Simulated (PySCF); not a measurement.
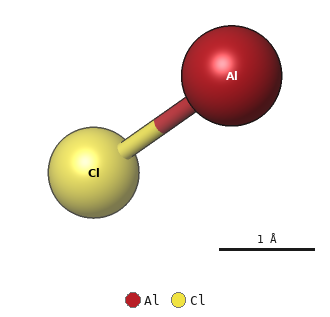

The input geometry (ball-and-stick view, seen at an oblique angle). Sticks mark near contacts. Bond lengths as drawn: Al–Cl 2.13 Å.

**AlCl: GW calculation**

System: AlCl (aluminium monochloride), SMILES [Al][Cl].
Method: QSGW (revPBE)/6-31G*, RKS (PySCF 2.14.0).

The input (input.py)
```python
from pyscf import gto, dft
from pyscf.gw.qsgw import QSGW

mol = gto.M(
    atom='Al 0.000000 0.000000 0.000000; Cl 0.000000 0.000000 2.130113',
    max_memory=1860,
    basis='6-31g*',
    verbose=3,
    spin=0,
)

mf = dft.RKS(mol, xc='revpbe')
mf.kernel()

e_final = mf.e_tot
print(f'total energy: {e_final:.8f} hartree')

nocc = mol.nelec[0]
orbs = list(range(max(0, nocc - 4), min(mol.nao, nocc + 4)))
mygw = QSGW(mf)
mygw.kernel()
print('orbital   mean field (eV)   quasiparticle (eV)')
for p in orbs:
    print('%4d %12.4f %12.4f' % (p + 1, mf.mo_energy[p] * 27.211386, mygw.mo_energy[p] * 27.211386))
```

Launch command:
```bash
OMP_NUM_THREADS=1 python input.py
```

What the program printed
```
converged SCF energy = -702.507474138212
total energy: -702.50747414 hartree
orbital   mean field (eV)   quasiparticle (eV)
  12      -9.9388     -13.9808
  13      -7.8725     -11.6600
  14      -7.8725     -11.6600
  15      -6.0222      -9.1393
  16      -2.3232       0.6410
  17      -2.3232       0.6410
  18      -0.0963       2.6690
  19       2.8165       5.4258
```

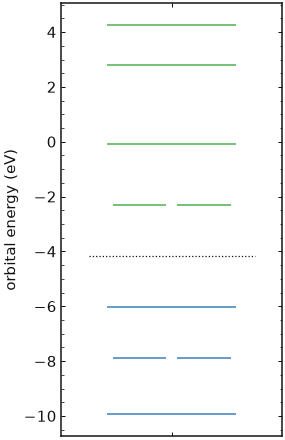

Orbital energies near the frontier (SCF reference); the dotted line parts filled from empty levels, and levels within 0.02 eV of each other stand side by side. Highest filled −6.02 eV, lowest empty −2.32 eV, 3.70 eV apart.

Key numbers

```json
{"quantity": "outcome", "value": "converged"}
{"quantity": "total energy", "value": "−702.507474 hartree"}
{"quantity": "basis functions", "value": "36"}
{"quantity": "HOMO of the SCF reference", "value": "−6.02 eV"}
{"quantity": "LUMO of the SCF reference", "value": "−2.32 eV"}
{"quantity": "hardware", "value": "1 thread of Arm Neoverse V1, 24 GiB of memory available, shared host"}
{"quantity": "wall time", "value": "6.3 s"}
{"quantity": "peak memory", "value": "0.16 GiB"}
```
